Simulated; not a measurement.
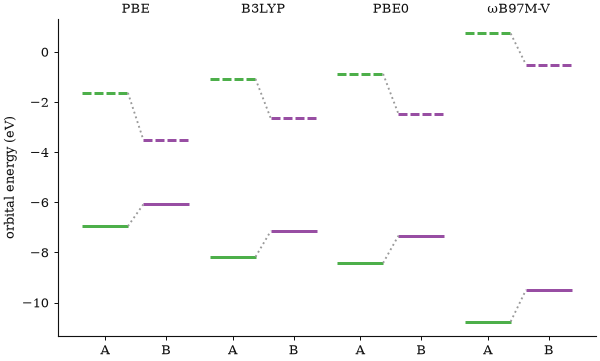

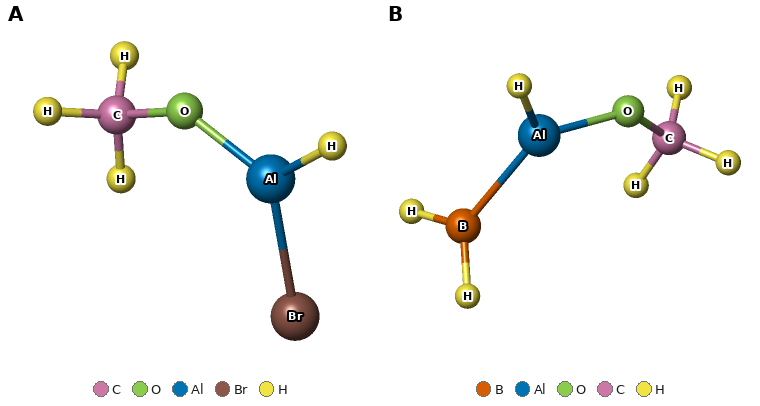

One change: A, CH₄AlBrO (SMILES C[O][AlH][Br]), becomes B, CH₆AlBO (SMILES [BH2][AlH][O]C). Br on Al is replaced by BH₂. HOMO (solid) and LUMO (dashed) computed in def2-TZVPP at PBE0-D4/def2-TZVP geometries, both minima by their frequencies, gas phase. Empty levels above zero depend strongly on the basis.

What does the change do to HOMO and LUMO?

PBE: the HOMO rises by 0.86 eV, the LUMO falls by 1.86 eV, and the separation goes from 5.32 to 2.59 eV. B3LYP: the HOMO rises by 1.03 eV, the LUMO falls by 1.58 eV, and the separation goes from 7.10 to 4.49 eV. PBE0: the HOMO rises by 1.09 eV, the LUMO falls by 1.59 eV, and the separation goes from 7.54 to 4.86 eV. ωB97M-V: the HOMO rises by 1.26 eV, the LUMO falls by 1.24 eV, and the separation goes from 11.49 to 8.98 eV.

Do the functionals agree on the effect?

They agree on the direction for both levels; the HOMO shift lies between 0.86 and 1.26 eV and the LUMO shift between −1.86 and −1.24 eV, while the separations themselves differ by up to 6.4 eV between functionals.

Note: one conformer of each flexible molecule.
